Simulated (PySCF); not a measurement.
C$_{4}$H$_{10}$As$_{2}$S

Input

```
{"job": {"kind": "uv", "xc": "wB97X-D", "basis": "def2-SVPD", "ip": true, "dynamic": true}, "charge": 0, "multiplicity": 1}
C      1.385651    -1.381572     0.547956
C      1.063022    -0.543224    -0.650515
S      1.812384    -0.755021    -2.084258
C      0.026852     0.524227    -0.475581
As     0.934537     2.073191     0.461460
C     -1.207649     0.129377     0.326446
As    -2.158985    -1.408271    -0.512757
H      1.505213    -0.760235     1.451460
H      0.550305    -2.076036     0.744546
H      2.292378    -1.972962     0.376051
H     -0.255162     0.896776    -1.469355
H      1.792118     2.447914    -0.741373
H     -0.159599     3.063683     0.072249
H     -0.945923    -0.176899     1.351791
H     -1.893376     0.984232     0.408531
H     -3.471111    -1.169013     0.229258
H     -2.627819    -0.616574    -1.729313
```

Launched as:

```sh
OMP_NUM_THREADS=1 python probes_run.py task.json out
```

Geometry: PBE0-D3(BJ)/def2-SVP.

Computed with wB97X-D/def2-SVPD, SCF density, gas phase (PySCF 2.14.0).

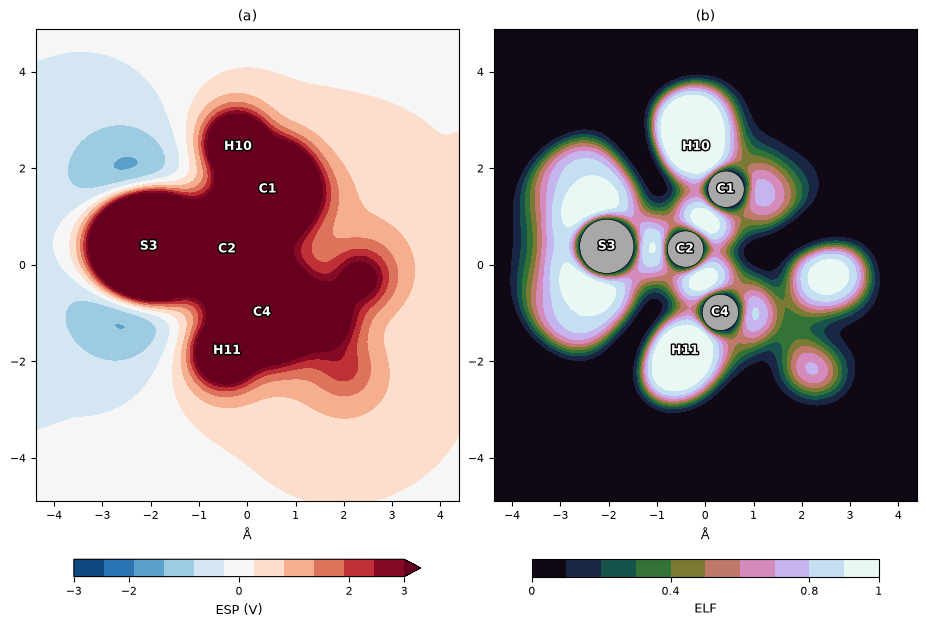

Figure 1. (a) molecular electrostatic potential; (b) ELF on the plane of atoms S3, C2 and C4. Grey discs cover the atomic cores in the ELF map.

**Read the bonding off the picture.**

- Atoms in the plane: C, S and H.
- C–C (1.50 Å): the ELF peaks at about 0.95 between the atoms (localised, covalent bonding).
- C–S (1.63 Å): the ELF peaks at about 0.90 between the atoms: localised, covalent bonding.
- C–H (1.10 Å): the ELF climbs to about 1 towards the hydrogen, as it does in any bond to H: an ordinary covalent bond to hydrogen.
- The ELF also peaks beside S3, away from the bonds: lone-pair regions.
- In this plane, outside the dense part of the molecule, the potential is most negative (−1.4 V) near S3.

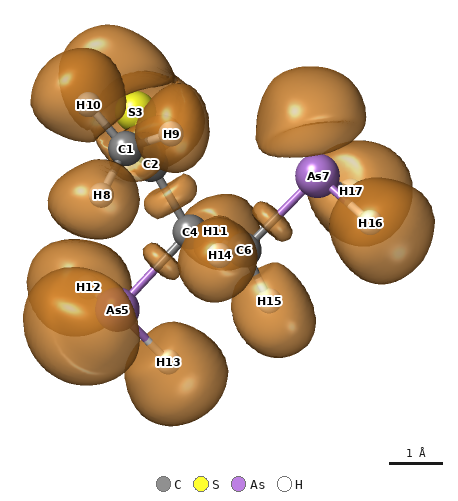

Figure 2. Isosurface of the electron localisation function at 0.8 (orange), seen at a tilt. Only the valence region is drawn (cores and ρ < 0.01 e/Å³ removed).

**Describe the localisation domains.**

The ELF exceeds this value in two regions between bonded As–C atoms (shared pairs), three regions between bonded C–C atoms (shared pairs), one region between bonded C–S atoms (shared pairs), ten regions around hydrogen nuclei, one ring or bowl of non-bonding electrons around S and two lobes on As, pointing away from the bonds (lone pairs).

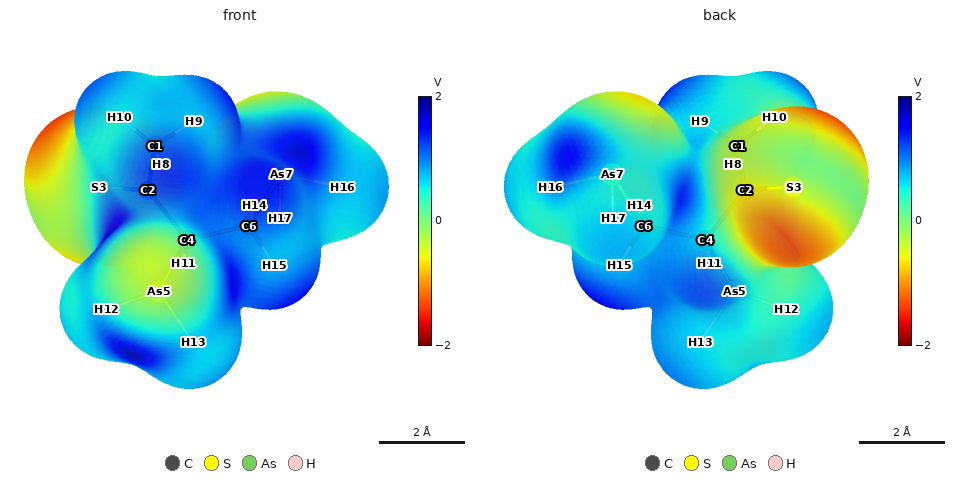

Figure 3. The molecular electrostatic potential painted on the density surface at 0.004 e/bohr³, seen from the front and from behind; red is negative and blue positive.

**Which sites attract a positive test charge, and which a negative one?**

A positive charge is drawn to the negative regions and a negative charge to the positive ones. The most negative region (about −1.3 V, or −30 kcal/mol for a unit charge) lies over S3, the most positive (about +1.7 V, or +39 kcal/mol for a unit charge) over As5 and As7.

**What dipole moment does the calculation give?**

Its dipole moment is 3.02 D.

Cost: the TDDFT wB97X-D/def2-SVPD run behind this (17 atoms in its input) took 12 min of wall time on one thread of Arm Neoverse N1, with a peak memory of 1.5 GiB. The host was shared with other jobs.
